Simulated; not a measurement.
# ScTa3: one candidate structure, part 2 of 2

Aim: relax ScTa3 from this start, TiAl3 (D0_22) type (I4/mmm, No. 139), and see where it ends.

DFT PBE, scalar-relativistic, plane waves, PAW.

### Step 4. Relaxing cell and atoms

The input, input.yaml:

```yaml
crystal:
  lattice:
    - [-2.048821093, 2.048821093, 4.6014274898]
    - [2.048821093, -2.048821093, 4.6014274898]
    - [2.048821093, 2.048821093, -4.6014274898]
  atoms:
    - { symbol: Sc, position: [0.0, 0.0, 0.0] }
    - { symbol: Ta, position: [0.5, 0.5, 0.0] }
    - { symbol: Ta, position: [0.25, 0.75, 0.5] }
    - { symbol: Ta, position: [0.75, 0.25, 0.5] }
basis:
  ecutwfc: 420
kpoints:
  mp_grid: { grid: [16, 16, 16] }
hamiltonian:
  xc: pbe
scf:
  occupations: { method: gaussian, width: 0.1 }
output:
  forces: true
  stress: true
  eigenvalues: true
relax:
  adjacent_minimum: "off"
  f_tol: 0.01
  max_steps: 80
  cell: { stress_tol: 0.05 }
```

Run with:

```sh
> dft run input.yaml --threads 1 --pin off --max-ram 2560MiB --backend cpu --events-out ev --progress --plain --runs-dir out
```

Standard output:

```text
Warning: RAYON_NUM_THREADS=1 ignored (pool sized by the plan → 1); use --threads N
Engine: dft, aarch64-unknown-linux-gnu
Pseudopotentials: kind: paw
Pseudopotential: Sc, paw, valence charge 11, recommended cutoff 420 eV (normal), Sc.paw
Pseudopotential: Ta, paw, valence charge 13, recommended cutoff 420 eV (normal), Ta.paw
Functional definition: PBE
  parameter kappa = 0.804
  parameter beta = 0.06672455060314922
  exchange = pbe_x(kappa = kappa, mu = beta*pi^2/3)
  correlation = pbe_c(beta = beta)
Crystal: 4 atoms, lattice volume = 77.261 Å³
Basis set: ecut = 420 eV, 1539 PW (Γ), exchange–correlation on 80×80×80 points (8 copies of the dense FFT grid, shifted against one another)
Bands: 30, of which v1, the nominal top of the filled ones, is band 25 counted from 1 (24 counted from 0)
Symmetry: 16 space group operations
Space group: I4/mmm (ITA 139), of the structure as read, at distance tolerance 4.3e-5 Å
k-points: 349 of 4096
Non-local potential: Sc, projectors of the file, l = 0: 3, l = 1: 2, l = 2: 3, l = 3: 1
Non-local potential: Ta, projectors of the file, l = 0: 3, l = 1: 2, l = 2: 2, l = 3: 1
PAW form: soft (Blöchl's): semilocal exchange-correlation on the pseudo side does not see the compensation charge
PAW one-centre angular grid: Sc, 590 points (default); XC on 64 Gauss nodes
PAW one-centre angular grid: Ta, 590 points (default); XC on 64 Gauss nodes
Initial density: superposition of atomic densities (neutral atoms: chi_scale 0, normalization atom), corrected by the library's trained network
Initial wavefunctions: pseudopotential atomic-orbital guess
Functional: x = pbe(κ = 0.804, μ = 0.2195149727645171), c = pbe(β = 0.06672455060314922)
SCF iter   1: F=—  HF=-31931.450560 eV  |F-HF|=—  |Δ(HF+E_count)|=         —  Δρ=5.97e-3  dr2=4.82e-2  ethr=1.77e-3  ⟨swp⟩=4.0  Hψ=40970  notcnv=0
preconditioner: auto → Kerker (q_TF=auto, 2.537 Å⁻¹)  [metal: Δε(μ)=0.000 eV  Ē_g=3.283 eV  σ=0.100 eV  W_gap=0.00  n_scr=14 (ndim 8)  ℏωp=17.9 eV  f_vac=0.000  D(μ)=5.54/eV (n_scr^D=68)]
SCF iter   2: F=—  HF=-31931.446308 eV  |F-HF|=—  |Δ(HF+E_count)|=   4.25e-3  Δρ=3.05e-3  dr2=1.05e-2  ethr=9.63e-5  ⟨swp⟩=1.0  Hψ=13263  notcnv=0
SCF iter   3: F=—  HF=-31931.445419 eV  |F-HF|=—  |Δ(HF+E_count)|=   8.88e-4  Δρ=4.09e-4  dr2=9.94e-5  ethr=2.09e-5  ⟨swp⟩=2.0  Hψ=12707  notcnv=0
SCF iter   4: F=—  HF=-31931.445417 eV  |F-HF|=—  |Δ(HF+E_count)|=   1.72e-6  Δρ=6.17e-5  dr2=2.70e-6  ethr=1.99e-7  ⟨swp⟩=2.0  Hψ=13625  notcnv=0
iter 5 did not close the SCF: its close was put off for the readings that it lacked (scf_convergence_deferred on its scf_iter line)
SCF iter   5: F=-31931.445417 eV  HF=-31931.445417 eV  |F-HF|=4.34e-8  |Δ(HF+E_count)|=   3.65e-8  Δρ=1.18e-5  dr2=9.36e-8  ethr=5.40e-9  ⟨swp⟩=2.0  Hψ=12907  notcnv=0
SCF iter   6: F=-31931.445417 eV  HF=-31931.445417 eV  |F-HF|=9.97e-10  |Δ(HF+E_count)|=   8.03e-9  Δρ=2.89e-6  dr2=4.94e-9  ethr=1.87e-10  ⟨swp⟩=4.0  Hψ=43506  notcnv=0
SCF 1 converged in 6 iterations: F = -31931.445417 eV  dr2 = 4.94e-9
relax step   1: F+E_penalty+E_count = -31931.44541744 eV  Δ(F+E_penalty+E_count) = +0.000e0 eV  max|allowed force component| = 2.711e-20 eV/Å  Δτ_max = 0.0000 Å  P = +0.077 GPa  Ω = 77.261 Å³  (6 SCF iters, dr2 threshold 1.00e-7 eV, accepted)
Crystal: 4 atoms, lattice volume = 77.312 Å³
Basis set: ecut = 420 eV, 1531 PW (Γ), exchange–correlation on 80×80×80 points (8 copies of the dense FFT grid, shifted against one another)
Initial density: handed on by an earlier stage of this run
Initial wavefunctions: those handed on with the density
iter 1 solved again at ethr=4.39e-7 eV; its pass at ethr=3.10e-3 eV (dr2=2.19e-4 eV) is discarded
SCF iter   1: F=—  HF=-31931.446850 eV  |F-HF|=—  |Δ(HF+E_count)|=         —  Δρ=7.02e-4  dr2=2.27e-4  ethr=4.39e-7  ⟨swp⟩=2.8  Hψ=63482  notcnv=0
preconditioner: auto → Kerker (q_TF=auto, 2.537 Å⁻¹)  [metal: Δε(μ)=0.001 eV  Ē_g=3.272 eV  σ=0.100 eV  W_gap=0.00  n_scr=14 (ndim 8)  ℏωp=17.9 eV  f_vac=0.000  D(μ)=5.56/eV (n_scr^D=68)]
SCF iter   2: F=—  HF=-31931.446843 eV  |F-HF|=—  |Δ(HF+E_count)|=   7.29e-6  Δρ=4.17e-4  dr2=7.91e-5  ethr=4.39e-7  ⟨swp⟩=1.0  Hψ=10470  notcnv=0
SCF iter   3: F=—  HF=-31931.446841 eV  |F-HF|=—  |Δ(HF+E_count)|=   1.30e-6  Δρ=4.37e-5  dr2=1.22e-6  ethr=1.58e-7  ⟨swp⟩=1.8  Hψ=11572  notcnv=0
iter 4 did not close the SCF: its close was put off for the readings that it lacked (scf_convergence_deferred on its scf_iter line)
SCF iter   4: F=-31931.446841 eV  HF=-31931.446841 eV  |F-HF|=1.89e-8  |Δ(HF+E_count)|=   1.70e-7  Δρ=1.07e-5  dr2=6.37e-8  ethr=2.44e-9  ⟨swp⟩=2.1  Hψ=13252  notcnv=0
iter 5 did not close the SCF: its close was put off for the readings that it lacked (scf_convergence_deferred on its scf_iter line)
SCF iter   5: F=-31931.446841 eV  HF=-31931.446841 eV  |F-HF|=8.19e-10  |Δ(HF+E_count)|=   8.45e-9  Δρ=2.15e-6  dr2=3.08e-9  ethr=1.27e-10  ⟨swp⟩=2.1  Hψ=14454  notcnv=0
SCF iter   6: F=-31931.446841 eV  HF=-31931.446841 eV  |F-HF|=6.18e-11  |Δ(HF+E_count)|=  1.71e-10  Δρ=4.13e-7  dr2=1.43e-10  ethr=6.17e-12  ⟨swp⟩=1.2  Hψ=28354  notcnv=0
SCF 2 converged in 6 iterations: F = -31931.446841 eV  dr2 = 1.43e-10
relax step   2: F+E_penalty+E_count = -31931.44684122 eV  Δ(F+E_penalty+E_count) = -1.424e-3 eV  max|allowed force component| = 2.846e-19 eV/Å  Δτ_max = 0.0000 Å  P = +0.032 GPa  Ω = 77.312 Å³  energy of the carried Pulay correction = -9.302e-6 eV  (6 SCF iters, dr2 threshold 4.00e-7 eV, accepted)
Crystal: 4 atoms, lattice volume = 77.365 Å³
iter 1 solved again at ethr=1.33e-7 eV; its pass at ethr=3.10e-3 eV (dr2=6.65e-5 eV) is discarded
SCF iter   1: F=—  HF=-31931.446983 eV  |F-HF|=—  |Δ(HF+E_count)|=         —  Δρ=2.96e-4  dr2=4.16e-5  ethr=1.33e-7  ⟨swp⟩=3.0  Hψ=57825  notcnv=0
preconditioner: auto → Kerker (q_TF=auto, 2.537 Å⁻¹)  [metal: Δε(μ)=0.001 eV  Ē_g=3.267 eV  σ=0.100 eV  W_gap=0.01  n_scr=14 (ndim 8)  ℏωp=17.9 eV  f_vac=0.000  D(μ)=5.59/eV (n_scr^D=68)]
SCF iter   2: F=—  HF=-31931.446981 eV  |F-HF|=—  |Δ(HF+E_count)|=   2.10e-6  Δρ=1.74e-4  dr2=1.30e-5  ethr=8.33e-8  ⟨swp⟩=1.4  Hψ=10644  notcnv=0
SCF iter   3: F=—  HF=-31931.446981 eV  |F-HF|=—  |Δ(HF+E_count)|=   1.00e-7  Δρ=5.31e-5  dr2=3.83e-6  ethr=2.61e-8  ⟨swp⟩=2.0  Hψ=12381  notcnv=0
SCF iter   4: F=—  HF=-31931.446981 eV  |F-HF|=—  |Δ(HF+E_count)|=   4.59e-7  Δρ=1.12e-5  dr2=9.47e-8  ethr=7.65e-9  ⟨swp⟩=2.0  Hψ=13518  notcnv=0
SCF iter   5: F=-31931.446981 eV  HF=-31931.446981 eV  |F-HF|=8.88e-9  |Δ(HF+E_count)|=   1.04e-8  Δρ=4.57e-6  dr2=1.58e-8  ethr=6.05e-11  ⟨swp⟩=4.8  Hψ=36254  notcnv=0
SCF 3 converged in 5 iterations: F = -31931.446981 eV  dr2 = 1.58e-8
relax step   3: F+E_penalty+E_count = -31931.44698073 eV  Δ(F+E_penalty+E_count) = -1.395e-4 eV  max|allowed force component| = 1.735e-18 eV/Å  Δτ_max = 0.0000 Å  P = -0.044 GPa  Ω = 77.365 Å³  energy of the carried Pulay correction = -2.259e-5 eV  (5 SCF iters, dr2 threshold 3.03e-8 eV, accepted)
Crystal: 4 atoms, lattice volume = 77.229 Å³
Basis set: ecut = 420 eV, 1507 PW (Γ), exchange–correlation on 80×80×80 points (8 copies of the dense FFT grid, shifted against one another)
iter 1 solved again at ethr=2.38e-8 eV; its pass at ethr=3.10e-3 eV (dr2=1.19e-5 eV) is discarded
SCF iter   1: F=—  HF=-31931.446943 eV  |F-HF|=—  |Δ(HF+E_count)|=         —  Δρ=1.30e-4  dr2=7.30e-6  ethr=2.38e-8  ⟨swp⟩=3.0  Hψ=59132  notcnv=0
preconditioner: auto → Kerker (q_TF=auto, 2.538 Å⁻¹)  [metal: Δε(μ)=0.002 eV  Ē_g=3.271 eV  σ=0.100 eV  W_gap=0.01  n_scr=14 (ndim 8)  ℏωp=17.9 eV  f_vac=0.000  D(μ)=5.58/eV (n_scr^D=68)]
SCF iter   2: F=—  HF=-31931.446942 eV  |F-HF|=—  |Δ(HF+E_count)|=   8.13e-7  Δρ=7.63e-5  dr2=2.24e-6  ethr=1.46e-8  ⟨swp⟩=1.1  Hψ=10579  notcnv=0
SCF iter   3: F=—  HF=-31931.446943 eV  |F-HF|=—  |Δ(HF+E_count)|=   3.41e-7  Δρ=2.70e-5  dr2=9.99e-7  ethr=4.48e-9  ⟨swp⟩=2.0  Hψ=12295  notcnv=0
SCF iter   4: F=—  HF=-31931.446942 eV  |F-HF|=—  |Δ(HF+E_count)|=   8.78e-8  Δρ=4.80e-6  dr2=1.29e-8  ethr=2.00e-9  ⟨swp⟩=2.0  Hψ=13287  notcnv=0
SCF iter   5: F=-31931.446942 eV  HF=-31931.446942 eV  |F-HF|=2.99e-9  |Δ(HF+E_count)|=  2.95e-10  Δρ=1.74e-6  dr2=3.76e-9  ethr=2.26e-11  ⟨swp⟩=4.2  Hψ=33106  notcnv=0
SCF 4 converged in 5 iterations: F = -31931.446942 eV  dr2 = 3.76e-9
relax step   4: F+E_penalty+E_count = -31931.44694244 eV  Δ(F+E_penalty+E_count) = +3.829e-5 eV  max|allowed force component| = 3.117e-19 eV/Å  Δτ_max = 0.0000 Å  P = +0.223 GPa  Ω = 77.229 Å³  energy of the carried Pulay correction = +1.958e-5 eV  (5 SCF iters, dr2 threshold 1.13e-8 eV, rejected (line search))
Crystal: 4 atoms, lattice volume = 77.344 Å³
Basis set: ecut = 420 eV, 1523 PW (Γ), exchange–correlation on 80×80×80 points (8 copies of the dense FFT grid, shifted against one another)
iter 1 solved again at ethr=1.07e-8 eV; its pass at ethr=3.10e-3 eV (dr2=5.33e-6 eV) is discarded
SCF iter   1: F=—  HF=-31931.446994 eV  |F-HF|=—  |Δ(HF+E_count)|=         —  Δρ=8.66e-5  dr2=3.32e-6  ethr=1.07e-8  ⟨swp⟩=3.0  Hψ=59450  notcnv=0
preconditioner: auto → Kerker (q_TF=auto, 2.537 Å⁻¹)  [metal: Δε(μ)=0.000 eV  Ē_g=3.267 eV  σ=0.100 eV  W_gap=0.00  n_scr=14 (ndim 8)  ℏωp=17.9 eV  f_vac=0.000  D(μ)=5.59/eV (n_scr^D=68)]
SCF iter   2: F=—  HF=-31931.446994 eV  |F-HF|=—  |Δ(HF+E_count)|=   1.92e-7  Δρ=4.98e-5  dr2=9.04e-7  ethr=6.65e-9  ⟨swp⟩=1.6  Hψ=10903  notcnv=0
SCF iter   3: F=—  HF=-31931.446994 eV  |F-HF|=—  |Δ(HF+E_count)|=   1.73e-7  Δρ=1.71e-5  dr2=3.37e-7  ethr=1.81e-9  ⟨swp⟩=2.0  Hψ=12055  notcnv=0
SCF iter   4: F=—  HF=-31931.446994 eV  |F-HF|=—  |Δ(HF+E_count)|=   2.29e-8  Δρ=3.33e-6  dr2=9.20e-9  ethr=6.75e-10  ⟨swp⟩=2.0  Hψ=13243  notcnv=0
SCF iter   5: F=—  HF=-31931.446994 eV  |F-HF|=—  |Δ(HF+E_count)|=  1.09e-11  Δρ=1.31e-6  dr2=1.95e-9  ethr=1.84e-11  ⟨swp⟩=2.0  Hψ=13641  notcnv=0
SCF iter   6: F=-31931.446994 eV  HF=-31931.446994 eV  |F-HF|=1.46e-11  |Δ(HF+E_count)|=  2.11e-10  Δρ=2.10e-7  dr2=2.35e-11  ethr=1.00e-12  ⟨swp⟩=3.6  Hψ=43605  notcnv=0
SCF 5 converged in 6 iterations: F = -31931.446994 eV  dr2 = 2.35e-11
relax step   5: F+E_penalty+E_count = -31931.44699428 eV  Δ(F+E_penalty+E_count) = -1.355e-5 eV  max|allowed force component| = 3.795e-19 eV/Å  Δτ_max = 0.0000 Å  P = -0.001 GPa  Ω = 77.344 Å³  energy of the carried Pulay correction = -1.590e-5 eV  (6 SCF iters, accepted)
Initial wavefunctions: pseudopotential atomic-orbital guess (no wavefunctions were taken with the density)
iter 1 solved again at ethr=6.60e-9 eV; its pass at ethr=3.10e-3 eV (dr2=3.30e-6 eV) is discarded
SCF iter   1: F=—  HF=-31931.447012 eV  |F-HF|=—  |Δ(HF+E_count)|=         —  Δρ=9.08e-5  dr2=1.50e-7  ethr=6.60e-9  ⟨swp⟩=3.9  Hψ=75192  notcnv=0
SCF iter   2: F=—  HF=-31931.447022 eV  |F-HF|=—  |Δ(HF+E_count)|=   1.00e-5  Δρ=4.61e-5  dr2=3.89e-8  ethr=3.00e-10  ⟨swp⟩=1.0  Hψ=10487  notcnv=0
SCF iter   3: F=—  HF=-31931.447026 eV  |F-HF|=—  |Δ(HF+E_count)|=   3.70e-6  Δρ=4.51e-7  dr2=1.06e-10  ethr=7.78e-11  ⟨swp⟩=1.0  Hψ=10470  notcnv=0
SCF iter   4: F=-31931.447026 eV  HF=-31931.447026 eV  |F-HF|=3.64e-12  |Δ(HF+E_count)|=  3.27e-11  Δρ=1.79e-7  dr2=9.28e-12  ethr=1.00e-12  ⟨swp⟩=5.9  Hψ=39392  notcnv=0
SCF 6 converged in 4 iterations: F = -31931.447026 eV  dr2 = 9.28e-12
relax step   6: F+E_penalty+E_count = -31931.44702563 eV  Δ(F+E_penalty+E_count) = -3.136e-5 eV  max|allowed force component| = 1.626e-19 eV/Å  Δτ_max = 0.0000 Å  P = -0.000 GPa  Ω = 77.344 Å³  stress off target by 8.51e-3 GPa  SCF on the basis re-selected at this cell (its energy is not comparable with the rows above)  (4 SCF iters)
basis re-selected at this cell: Δ(F+E_penalty+E_count) = -3.136e-5 eV, ΔP = +0.001 GPa vs the last step (what re-selecting the basis moved, of the pressure what is left beyond the Pulay correction that the steps carried, after the strain that the cell walked since its last selection, with what the two solves' SCF thresholds leave and, on support functions, any second-order correction that the steps lacked; it is no measure of the basis error at this ecutwfc). This SCF's stress stands 8.51e-3 GPa from its target on what of the cell is left free (relax.cell.stress_tol is 5.00e-2 GPa) and its largest allowed force component is 1.63e-19 eV/Å (relax.f_tol is 1.00e-2 eV/Å): within both
SCF converged after 4 iterations
Free energy (F): -31931.447026 eV
Harris-Foulkes:  -31931.447026 eV  (|F-HF|=3.64e-12)
Internal energy: -31931.419089 eV  (E = F + TS)
E sigma→0 (E₀):  -31931.433057 eV
Entropy (-TS):   -0.027937 eV (-6.984 meV/atom)
Fermi energy:    16.158062 eV
--- Per-component energies (eV) ---
  E_band       = -507.225299
  E_kinetic    = 1356.637325
  E_local      = -2520.644437  (includes V_loc(G=0)·N_el)
  E_nonlocal   = 125.950628
  E_hartree    = 861.961532
  E_xc         = -758.542773
  E_vxc        = -739.786678  (∫ρ·V_xc dr)
  E_paw        = -26144.313643  (= ΣΔE_a)
  E_vpaw       = -453.305598  (= ΣTr[D̂ρ^β])
  E_aug_tail   = 0.000448  (compensation charges beyond the density's cutoff)
  E_ewald      = -4852.468170
  E_smearing   = -0.027937  (= −TS)
  E_closure    = 0.000000  (closes the sum)
  Σ components = -31931.447026   (vs F -31931.447026, Δ=0.00e0)
--- Forces (eV/Å), atoms counted from 1 ---
  atom   1  Sc    -0.00000000     0.00000000     0.00000000
  atom   2  Ta     0.00000000     0.00000000    -0.00000000
  atom   3  Ta    -0.00000000     0.00000000     0.00000000
  atom   4  Ta     0.00000000     0.00000000     0.00000000
  max |Σ_I F_I| component: 2.17e-19 eV/Å
--- Stress (GPa, compression-positive) ---
        0.003569       0.000000       0.000000
        0.000000       0.003569       0.000000
       -0.000000       0.000000      -0.008511
  P = ⅓ Tr σ = -0.0005 GPa (-0.005 kbar)
--- Band table (eV; the first three rows and the last of 349) ---
  k-point 0: bands = ["-51.4457", "-51.3191", "-51.2457", "-32.3881", "-18.1443", "-18.1074", "-18.1074", "-18.0003", "-18.0003", "-17.6966", "-17.5654", "-17.5006", "-17.5006", "-11.0708", "-11.0708", "-11.0623", "8.7844", "12.4035", "13.2715", "13.5937", "14.0311", "15.2448", "15.2448", "15.7155", "15.7155", "16.3928", "17.7122", "17.7122", "17.9324", "17.9884"]
  k-point 1: bands = ["-51.4454", "-51.3179", "-51.2473", "-32.3881", "-18.1569", "-18.0930", "-18.0835", "-18.0067", "-17.9998", "-17.6934", "-17.5677", "-17.5275", "-17.4986", "-11.0752", "-11.0710", "-11.0625", "8.8880", "12.4946", "13.3548", "13.6645", "14.1021", "15.0833", "15.3220", "15.4972", "15.7624", "16.4592", "17.5287", "17.7035", "17.8117", "18.1889"]
  k-point 2: bands = ["-51.4444", "-51.3144", "-51.2515", "-32.3881", "-18.1803", "-18.0636", "-18.0244", "-18.0153", "-17.9994", "-17.6848", "-17.6032", "-17.5746", "-17.4930", "-11.0859", "-11.0714", "-11.0632", "9.1899", "12.7474", "13.6012", "13.8733", "14.3116", "14.6846", "14.9851", "15.5481", "15.8830", "16.6324", "17.0599", "17.5388", "17.7894", "18.4389"]
  k-point 348: bands = ["-51.4392", "-51.3257", "-51.2458", "-32.3888", "-18.2030", "-18.2030", "-17.8897", "-17.8897", "-17.8678", "-17.8476", "-17.6913", "-17.5135", "-17.5135", "-11.0806", "-11.0678", "-11.0678", "10.6468", "11.5297", "12.3716", "12.7326", "13.5130", "13.5130", "14.3009", "15.2913", "16.3154", "16.9700", "19.0830", "19.0830", "19.3990", "19.3990"]
--- Relaxed structure (5 steps of the walk, 4 accepted, 1 SCFs on fresh bases) ---
  F+E_penalty+E_count = -31931.44702563 eV   max|allowed force component| = 1.626e-19 eV/Å   (the final SCF, on the basis selected at the relaxed cell)
  cell:  # Å, volume = 77.3439 Å³
    - [-2.0592002760553108, 2.0592002760553108, 4.560043466822923]
    - [2.0592002760553108, -2.0592002760553108, 4.560043466822923]
    - [2.0592002760553108, 2.0592002760553108, -4.560043466822923]
  atoms:
    - { symbol: Sc, position: [1.1639032883897187e-36, 5.9374352635612726e-36, 5.87511627713422e-36] }
    - { symbol: Ta, position: [0.5, 0.5, -7.284609354434331e-35] }
    - { symbol: Ta, position: [0.25, 0.75, 0.5] }
    - { symbol: Ta, position: [0.75, 0.25, 0.5] }
```

It took 4.3 min on 1 thread of Arm Neoverse V1, shared host; peak memory 0.85 GiB.

The steps of the relaxation:

| step | energy from step 1 (eV/cell) | largest force component (eV/Å) | pressure (GPa) | volume (Å³) |
| --- | --- | --- | --- | --- |
| 1 | 0.0000 | 0.0000 | 0.08 | 77.26 |
| 2 | -0.0014 | 0.0000 | 0.03 | 77.31 |
| 3 | -0.0016 | 0.0000 | -0.04 | 77.36 |
| 4 | -0.0015 | 0.0000 | 0.22 | 77.23 |
| 5 | -0.0016 | 0.0000 | 0.00 | 77.34 |
| 6 | -0.0016 | 0.0000 | 0.00 | 77.34 |

Step 1 is the start. Step 6 repeats the geometry before it on a plane-wave basis chosen anew for that cell, so its energy need not be comparable with the rows above. Step 4 was tried and not accepted.

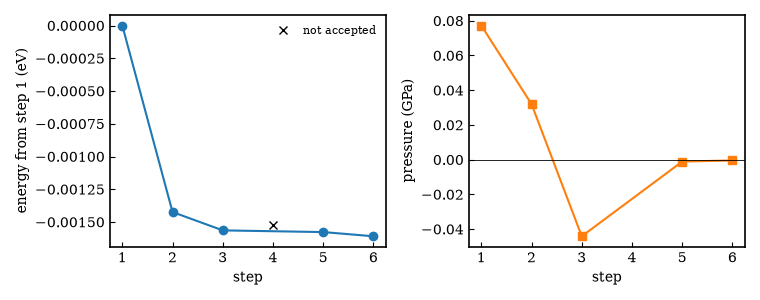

Energy and pressure along the relaxation.

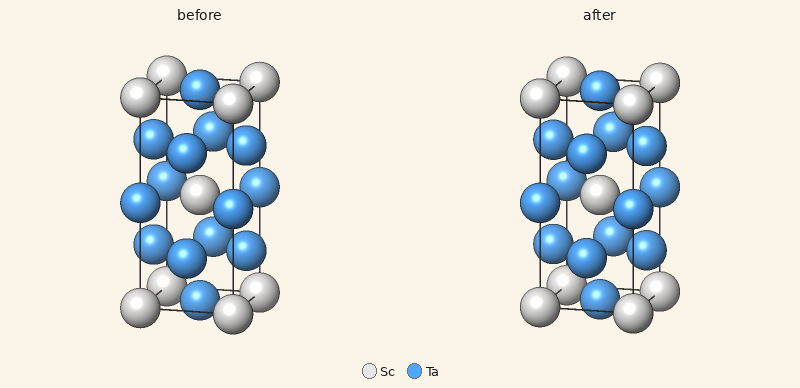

The structure before (left) and after (right) the relaxation, drawn at the same scale. The change is too small to see at this scale.

Lengths and angles in the start's conventional setting:

|  | before | after | change |
| --- | --- | --- | --- |
| a (Å) | 4.098 | 4.118 | +0.5 % |
| b (Å) | 4.098 | 4.118 | +0.5 % |
| c (Å) | 9.203 | 9.120 | -0.9 % |
| volume (Å³/atom) | 19.32 | 19.34 | +0.1 % |
| shortest distance (Å) | 2.897 | 2.912 | +0.5 % |
| space group (0.01 Å) | I4/mmm | I4/mmm | same |

The run keeps the 16 symmetry operations of the start, so it could not have lowered the symmetry.

### Step 5. Results

This closing draws on all 2 parts. Changes of volume or cell count from the first structure of part 1.

Formation energies count from the elements, computed with the same settings in runs not shown here.

```
                          quantity                                                                      value
               cell (conventional)  a = 4.118 Å, b = 4.118 Å, c = 9.120 Å, α = 90.00°, β = 90.00°, γ = 90.00°
                       space group                                                           I4/mmm (No. 139)
                            volume                                                              19.34 Å³/atom
                   gap on the mesh                                                               none (metal)
formation energy from the elements                                                             +0.282 eV/atom
```

The space group stayed I4/mmm, and from the first guess the volume went from 17.41 to 19.34 Å³/atom. The formation energy of +0.28 eV/atom is positive, so the elements lie lower than this structure; another structure of the compound can lie lower. Spin-orbit coupling is left out for Ta.
